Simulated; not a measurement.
System: HfH₂, space group Fd-3m (No. 227), 6 atoms in the cell, a structure borrowed from another compound, cell charge −2 e.

```yaml
crystal:
  lattice:
    - [0.00000, 3.14771, 3.14771]
    - [3.14771, 0.00000, 3.14771]
    - [3.14771, 3.14771, 0.00000]
  atoms:
    - { symbol: H, position: [0.62500, 0.62500, 0.62500] }
    - { symbol: H, position: [0.12500, 0.62500, 0.62500] }
    - { symbol: H, position: [0.62500, 0.62500, 0.12500] }
    - { symbol: H, position: [0.62500, 0.12500, 0.62500] }
    - { symbol: Hf, position: [0.00000, 0.00000, 0.00000] }
    - { symbol: Hf, position: [0.25000, 0.25000, 0.25000] }
```

Method: DFT with r2SCAN, PAW plane waves, no spin polarisation, 9×9×9 k mesh, 500 eV cutoff, cold smearing of 0.14 eV.

What will the band structure and density of states look like? The path is Γ–X–U–K–Γ–L–W–X.

A metal: 3 bands cross the Fermi level along this path. The last band that the electron count would fill rises to 0.72 eV above the Fermi level at Γ, leaving holes there, and the next band dips to 0.29 eV below it between Γ and X, holding electrons: an overlap of 1.02 eV. At W the nearest levels lie 1.35 eV below and 0.05 eV above the Fermi level. The density of states at the Fermi level isn't well fixed here: it changes fast, and within 0.3 eV it runs from 2.9 to 6.2 per eV and cell.

The structure was built from a prototype or by substitution, so it need not be a known phase. The cell carries a charge of -2 e on a uniform background. Spin-orbit coupling is left out, which matters for Hf.

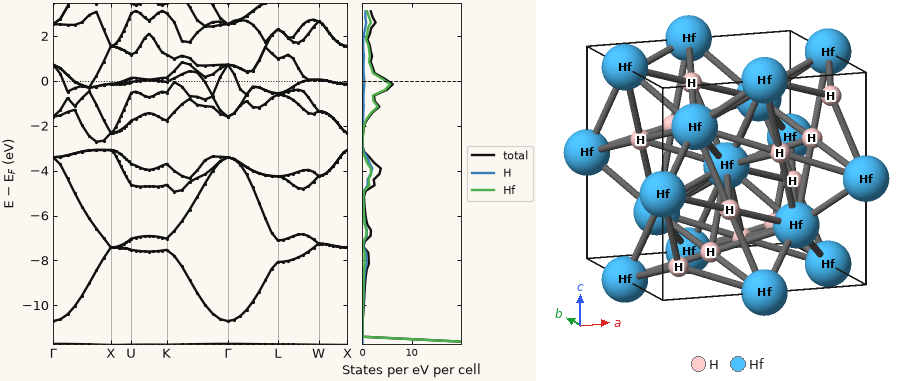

Band structure and density of states, beside the structure. Energies are counted from the Fermi level. The path runs straight from each named point to the next. The partial curves are projected on Löwdin-orthogonalised atomic shells.

Time and hardware: the run behind this (6 atoms in its input) needed 66 s on one thread (processor not recorded). The program was a development build.
